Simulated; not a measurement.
# Te on the As site in BAs: how the atoms around it move

Te on the As site in BAs, a crystal with space group F4̄3m: charge state +1, in a supercell of 54 atoms. The atoms were relaxed with r²SCAN.

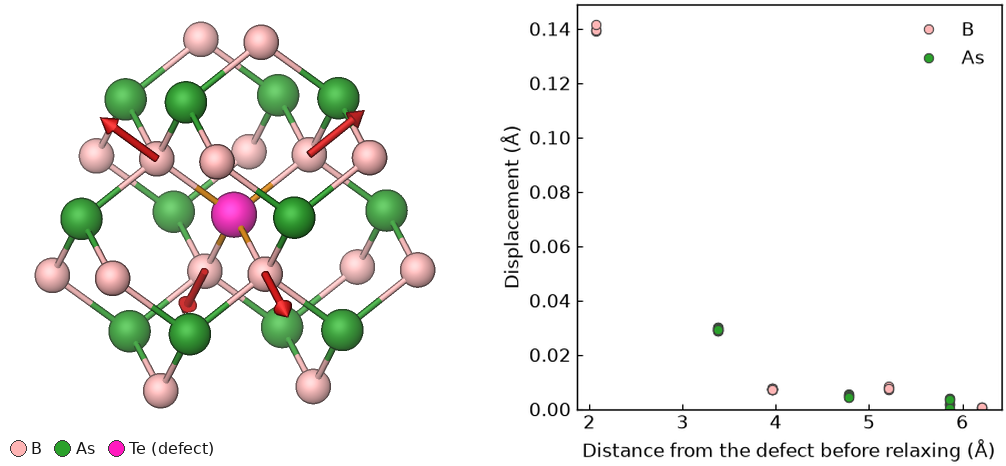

Left: the surroundings of the defect before relaxing, with arrows 11 times as long as the displacements. Right: how far each other atom moves.

The nearest neighbours of the Te atom are four B. Their distance from it grows from 2.07 to 2.21 Å on average. The largest displacement of another atom is 0.14 Å; beyond 5.1 Å, half the shortest distance between a defect and its periodic image, no atom moves by more than 0.01 Å.

The run (relaxation of atoms, r2SCAN, B27TeAs26, 54 atoms, charge +1, k-mesh 2×2×2, cutoff 500 eV) took 4.2 min on 4 threads of Arm Neoverse V2, shared host.
